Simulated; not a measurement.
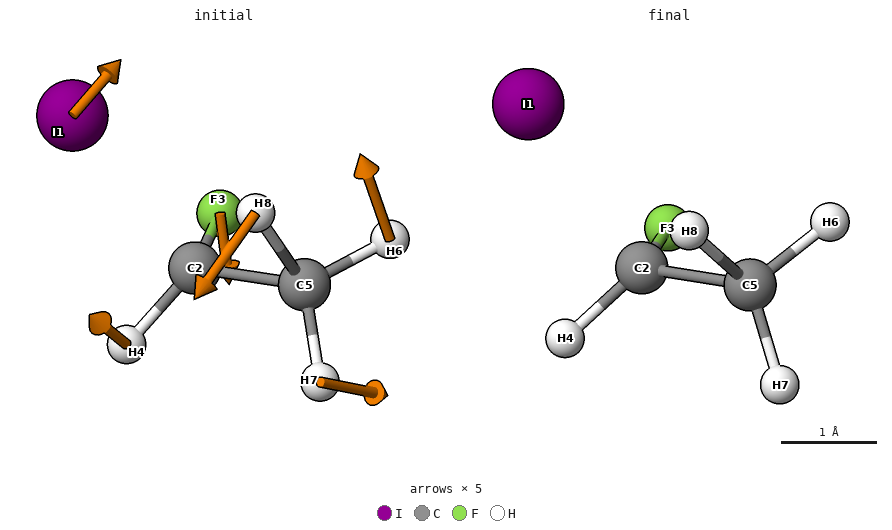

The structure of C2H4FI before (left) and after (right) a constrained relaxation, at one scale. The orange arrows give the displacements, magnified 5 times.

A ball-and-stick model, seen from a free direction.

The reaction that was planned forms I1–H8 and breaks I1–C2, C5–H8 (atoms numbered from 1 in input order).

Computed with RKS PBE0-D4/def2-SVP. Settings: held fixed: the distance between atoms 1 (I) and 8 (H), the distance between atoms 1 (I) and 2 (C), the distance between atoms 5 (C) and 8 (H), counting from 1; force threshold 0.08 eV/Å; at most 120 steps.

Q: What changed between the two?

A: The largest move after the best rigid fit is that of H8, 0.23 Å. By element the largest moves are H 0.23 Å, I 0.17 Å, F 0.16 Å, C 0.01 Å. Near-neighbour distances that change, for instance: C5–H6 1.081 → 1.100 Å, C2–H4 1.086 → 1.098 Å, C2–F3 1.326 → 1.316 Å, C2–C5 1.493 → 1.488 Å. Among the angles between lasting bonds that change: H7–C5–H8 111.5° → 116.0°, H6–C5–H8 108.6° → 106.5°. Among other motions, groups turn about C2–C5 by about 20°. The optimiser took 10 steps. The run took about 40 core-seconds on a shared host.
